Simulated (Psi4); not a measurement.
**Single-point calculation of C$_{3}$H$_{4}$F$_{2}$**

System: C$_{3}$H$_{4}$F$_{2}$, SMILES FC1(F)CC1.
Method: r2SCAN/6-311+G**, RKS (Psi4 1.11).

The geometry comes from this level: PBE0-D4/def2-TZVP.

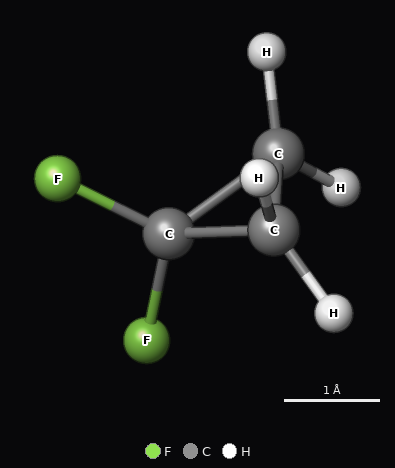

**Figure 1.** The input geometry (ball-and-stick view, seen at a tilt). Bond lengths as drawn: C–C 1.47 to 1.54 Å, C–F 1.34 Å and C–H 1.08 Å.

Input (run.py)
```python
import psi4

psi4.set_memory('1600 MB')
psi4.set_num_threads(1)
psi4.core.set_output_file('output.dat', False)

geom = psi4.geometry("""
0 1
F      1.653500    -0.826400     0.516900
C      0.571500    -0.513600    -0.214600
F      0.598200    -1.204400    -1.366000
C      0.068600     0.866300    -0.209800
C     -0.712600    -0.275800     0.457400
H      0.564000     1.577900     0.437800
H     -0.320000     1.261000    -1.139500
H     -1.609500    -0.624100    -0.038100
H     -0.725300    -0.307300     1.539100
symmetry c1
""")

psi4.set_options({
    'basis': '6-311+G**',
    'scf_type': 'df',
    'guess': 'sad',
})

e_tot = psi4.energy('R2SCAN')
print(f'total energy {e_tot:.8f} hartree = {e_tot * 27.211386:.5f} eV')
```

Command:
```bash
python run.py
```

Log
```
=> Loading Basis Set <=

    Name: 6-311+G**
    Role: ORBITAL
    Keyword: BASIS

         ---------------------------------------------------------
                                   SCF
                              RKS Reference
                        1 Threads,   1525 MiB Core
         ---------------------------------------------------------

  ==> Geometry <==

    Molecular point group: c1
    Full point group: C1

    Geometry (in Angstrom), charge = 0, multiplicity = 1:

       Center              X                  Y                   Z               Mass
    ------------   -----------------  -----------------  -----------------  -----------------
         F            1.143407603392    -0.368401818091     0.708241175067    18.998403162730
         C            0.061407603392    -0.055601818091    -0.023258824933    12.000000000000
         F            0.088107603392    -0.746401818091    -1.174658824933    18.998403162730
         C           -0.441492396608     1.324298181909    -0.018458824933    12.000000000000
         C           -1.222692396608     0.182198181909     0.648741175067    12.000000000000
         H            0.053907603392     2.035898181909     0.629141175067     1.007825032230
         H           -0.830092396608     1.718998181909    -0.948158824933     1.007825032230
         H           -2.119592396608    -0.166101818091     0.153241175067     1.007825032230
         H           -1.235392396608     0.150698181909     1.730441175067     1.007825032230

  Running in c1 symmetry.

  Rotational constants: A =      0.24204  B =      0.18717  C =      0.14234 [cm^-1]
  Rotational constants: A =   7256.14141  B =   5611.32475  C =   4267.12585 [MHz]
  Nuclear repulsion =  184.961283801161898

  Charge       = 0
  Multiplicity = 1
  Electrons    = 40
  Nalpha       = 20
  Nbeta        = 20

  ==> Algorithm <==

  SCF Algorithm Type is DF.
  DIIS enabled.
  MOM disabled.
  Fractional occupation disabled.
  Guess Type is SAD.
  Energy threshold   = 1.00e-06
  Density threshold  = 1.00e-06
  Integral threshold = 1.00e-12

  ==> Primary Basis <==

  Basis Set: 6-311+G**
    Blend: 6-311+G**
    Number of shells: 66
    Number of basis functions: 134
    Number of Cartesian functions: 139
    Spherical Harmonics?: true
    Max angular momentum: 2

  ==> DFT Potential <==

   => LibXC <=

    Version 7.1.2

   => Composite Functional: R2SCAN <=

    r2SCAN Meta-GGA XC Functional  (0.1021/acs.jpclett.0c02405)

    Deriv               =              1
    GGA                 =           TRUE
    Meta                =           TRUE

    Exchange Hybrid     =          FALSE
    MP2 Hybrid          =          FALSE

   => Exchange Functionals <=

    1.0000   XC_MGGA_X_R2SCAN

   => Correlation Functionals <=

    1.0000   XC_MGGA_C_R2SCAN

   => LibXC Density Thresholds  <==

    XC_MGGA_C_R2SCAN:  1.00E-15
    XC_MGGA_X_R2SCAN:  1.00E-11

   => Molecular Quadrature <=

    Radial Scheme          =       TREUTLER
    Pruning Scheme         =           NONE
    Nuclear Scheme         =       TREUTLER

    Blocking Scheme        =         OCTREE
    BS radius alpha        =              1
    Pruning alpha          =              1
    Radial Points          =             75
    Spherical Points       =            302
    Total Points           =         194714
    Total Blocks           =           1492
    Max Points             =            256
    Max Functions          =            134
    Weights Tolerance      =       1.00E-15

   => Loading Basis Set <=

    Name: (6-311+G** AUX)
    Role: JKFIT
    Keyword: DF_BASIS_SCF

  ==> Integral Setup <==

  DFHelper Memory: AOs need 0.092 GiB; user supplied 0.092 GiB.
  SCF_SUBTYPE=INCORE selected. In-core MEM_DF algorithm will be used.
  Using in-core AOs.

  ==> MemDFJK: Density-Fitted J/K Matrices <==

    J tasked:                   Yes
    K tasked:                    No
    wK tasked:                   No
    Memory [MiB]:                94
    Algorithm:                 Core
    Schwarz Cutoff:           1E-12
    Mask sparsity (%):       0.7129
    Fitting Condition:        1E-10

   => Auxiliary Basis Set <=

  Basis Set: (6-311+G** AUX)
    Blend: HEAVY-AUG-CC-PVTZ-JKFIT
    Number of shells: 190
    Number of basis functions: 640
    Number of Cartesian functions: 795
    Spherical Harmonics?: true
    Max angular momentum: 4

  Cached 50.0% of DFT collocation blocks in 0.767 [GiB].

  Minimum eigenvalue in the overlap matrix is 6.3233388535E-05.
  Reciprocal condition number of the overlap matrix is 6.4406974033E-06.
    Using symmetric orthogonalization.

  ==> Pre-Iterations <==

  SCF Guess: Superposition of Atomic Densities via on-the-fly atomic UHF (no occupation information).

   -------------------------
    Irrep   Nso     Nmo
   -------------------------
     A        134     134
   -------------------------
    Total     134     134
   -------------------------

  ==> Iterations <==

                           Total Energy        Delta E     RMS |[F,P]|

   @DF-RKS iter SAD:  -316.01935374602829   -3.16019e+02   0.00000e+00
   @DF-RKS iter   1:  -315.91137370795320    1.07980e-01   6.81548e-03 DIIS/ADIIS
   @DF-RKS iter   2:  -315.57646526142895    3.34908e-01   8.60402e-03 DIIS/ADIIS
   @DF-RKS iter   3:  -316.30579093495635   -7.29326e-01   1.14819e-03 DIIS/ADIIS
   @DF-RKS iter   4:  -316.31112624658158   -5.33531e-03   7.23008e-04 DIIS/ADIIS
   @DF-RKS iter   5:  -316.31377084536251   -2.64460e-03   9.04156e-05 DIIS
   @DF-RKS iter   6:  -316.31381604934126   -4.52040e-05   3.44981e-05 DIIS
   @DF-RKS iter   7:  -316.31382530756503   -9.25822e-06   8.55725e-06 DIIS
   @DF-RKS iter   8:  -316.31382591679960   -6.09235e-07   6.05336e-07 DIIS
  Energy and wave function converged.

  ==> Post-Iterations <==

   Electrons on quadrature grid:
      Ntotal   =   40.0000022866 ; deviation = 2.287e-06

    Orbital Energies [Eh]
    ---------------------

    Doubly Occupied:

       1A    -24.502475     2A    -24.502470     3A    -10.203283
       4A    -10.059587     5A    -10.059462     6A     -1.228443
       7A     -1.170913     8A     -0.856257     9A     -0.609857
      10A     -0.603604    11A     -0.537902    12A     -0.508938
      13A     -0.459960    14A     -0.441833    15A     -0.412916
      16A     -0.395525    17A     -0.365540    18A     -0.357637
      19A     -0.308031    20A     -0.263934

    Virtual:

      21A      0.027881    22A      0.034841    23A      0.037995
      24A      0.052401    25A      0.079008    26A      0.082963
      27A      0.085550    28A      0.093261    29A      0.103110
      30A      0.118249    31A      0.128719    32A      0.138125
      33A      0.154174    34A      0.176092    35A      0.186928
      36A      0.211988    37A      0.230898    38A      0.239818
      39A      0.256214    40A      0.268797    41A      0.274374
      42A      0.295306    43A      0.312018    44A      0.327167
      45A      0.372676    46A      0.374152    47A      0.384556
      48A      0.405910    49A      0.420656    50A      0.450519
      51A      0.459169    52A      0.498603    53A      0.564605
      54A      0.585279    55A      0.596337    56A      0.612539
      57A      0.620130    58A      0.659717    59A      0.694807
      60A      0.699170    61A      0.718464    62A      0.733889
      63A      0.744886    64A      0.922343    65A      0.971391
      66A      1.163011    67A      1.214396    68A      1.231522
      69A      1.258702    70A      1.351778    71A      1.362258
      72A      1.420743    73A      1.444259    74A      1.451568
      75A      1.475750    76A      1.492070    77A      1.497074
      78A      1.507097    79A      1.511041    80A      1.615856
      81A      1.626270    82A      1.702680    83A      1.767274
      84A      1.791745    85A      1.801117    86A      1.876105
      87A      1.931084    88A      1.957317    89A      1.999440
      90A      2.005851    91A      2.072000    92A      2.160329
      93A      2.226753    94A      2.238809    95A      2.250579
      96A      2.257735    97A      2.528162    98A      2.599170
      99A      2.623907   100A      2.683072   101A      2.685798
     102A      2.733000   103A      2.782339   104A      2.898432
     105A      2.945691   106A      2.946326   107A      3.084433
     108A      3.291837   109A      3.463233   110A      3.700100
     111A      3.773030   112A      3.783584   113A      3.783885
     114A      3.821711   115A      3.870268   116A      3.887855
     117A      3.958510   118A      4.019653   119A      4.092989
     120A      4.224374   121A      4.478255   122A      4.893998
     123A      4.980375   124A      6.364376   125A      6.417926
     126A      6.426176   127A      6.436566   128A      6.731037
     129A      6.881531   130A     23.729182   131A     23.919346
     132A     23.980904   133A     66.896431   134A     66.907309

    Final Occupation by Irrep:
              A
    DOCC [    20 ]
    NA   [    20 ]
    NB   [    20 ]

  @DF-RKS Final Energy:  -316.31382591679960

   => Energetics <=

    Nuclear Repulsion Energy =            184.9612838011618976
    One-Electron Energy =                -801.8007691628993143
    Two-Electron Energy =                 339.1364356071884458
    DFT Exchange-Correlation Energy =     -38.6107761622506658
    Empirical Dispersion Energy =           0.0000000000000000
    VV10 Nonlocal Energy =                  0.0000000000000000
    Total Energy =                       -316.3138259167996011

Computation Completed

Properties will be evaluated at   0.000000,   0.000000,   0.000000 [a0]

Properties computed using the SCF density matrix

 Multipole Moments:

 ------------------------------------------------------------------------------------
     Multipole            Electronic (a.u.)      Nuclear  (a.u.)        Total (a.u.)
 ------------------------------------------------------------------------------------

 L = 1.  Multiply by 2.5417464519 to convert [e a0] to [Debye]
 Dipole X            :          4.3742442           -5.0346005           -0.6603563
 Dipole Y            :         -3.9595686            4.5573151            0.5977465
 Dipole Z            :         -1.6567294            1.9068225            0.2500931
 Magnitude           :                                                    0.9251583

 ------------------------------------------------------------------------------------

	total time  =         23 seconds =       0.38 minutes
```

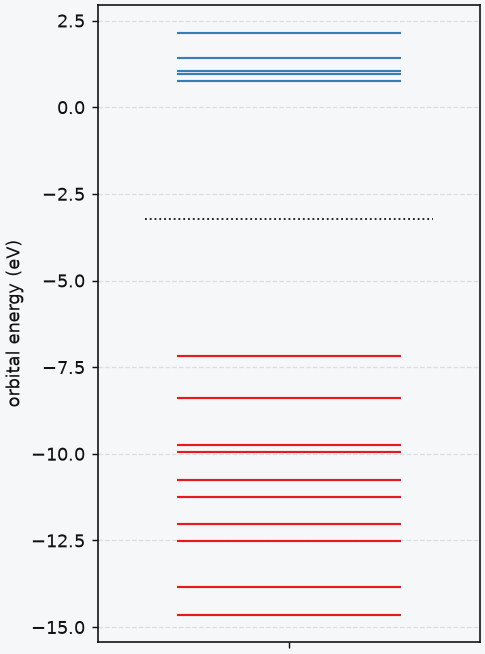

**Figure 2.** Orbital energies near the frontier; the dotted line parts filled from empty levels, and levels within 0.02 eV of each other stand side by side. Highest filled −7.18 eV, lowest empty 0.76 eV, 7.94 eV apart.

Summary

- outcome: converged
- total energy: −316.313826 hartree
- basis functions: 134
- HOMO: −7.18 eV
- LUMO: 0.76 eV
- dipole moment: 2.35 D
- hardware: 1 thread of Intel Xeon @ 2.90GHz (Ice Lake), 64 GiB of memory available, shared host
- wall time: 25 s
- peak memory: 1.1 GiB
